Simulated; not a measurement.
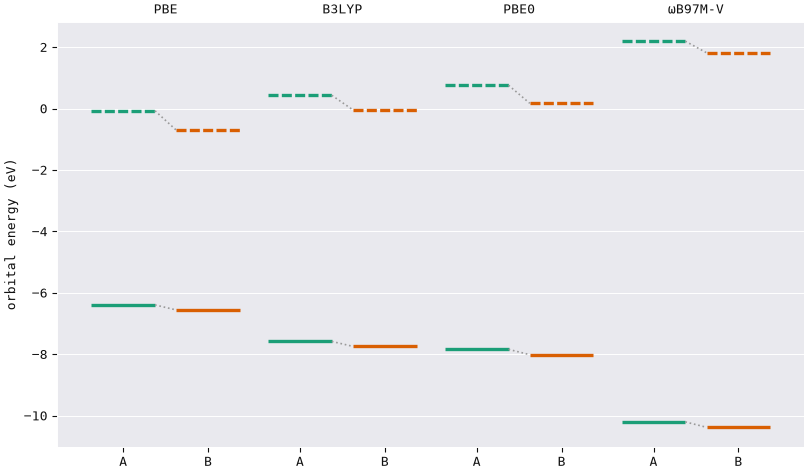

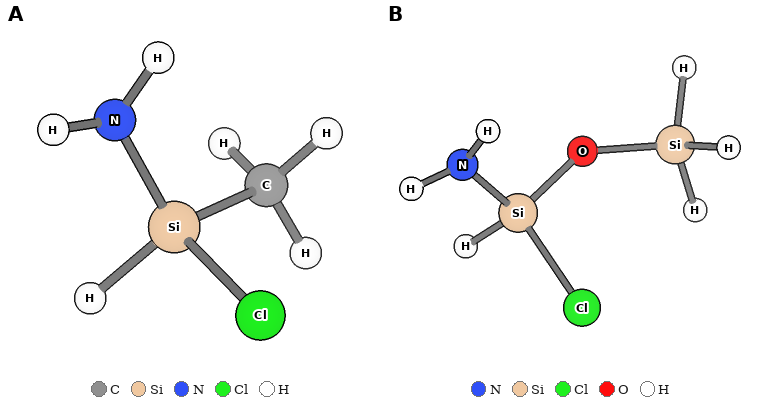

One change: A, CH₆ClNSi (SMILES C[Si@H](N)Cl), becomes B, Si₂NH₆OCl (SMILES N[Si@H](Cl)O[SiH3]). CH₃ on Si is replaced by SiH₃O (bound through O). HOMO (solid) and LUMO (dashed) computed in def2-TZVPP at PBE0-D4/def2-TZVP geometries, both minima by their frequencies, gas phase. Empty levels above zero depend strongly on the basis.

What does the change do to HOMO and LUMO?

PBE: the HOMO falls by 0.16 eV, the LUMO falls by 0.63 eV, and the separation goes from 6.32 to 5.86 eV. B3LYP: the HOMO falls by 0.16 eV, the LUMO falls by 0.48 eV, and the separation goes from 8.01 to 7.70 eV. PBE0: the HOMO falls by 0.17 eV, the LUMO falls by 0.59 eV, and the separation goes from 8.60 to 8.19 eV. ωB97M-V: the HOMO falls by 0.18 eV, the LUMO falls by 0.38 eV, and the separation goes from 12.40 to 12.20 eV.

Do the functionals agree on the effect?

They agree on the direction for both levels; the HOMO shift lies between −0.18 and −0.16 eV and the LUMO shift between −0.63 and −0.38 eV, while the separations themselves differ by up to 6.3 eV between functionals.

Note: one conformer of each flexible molecule.
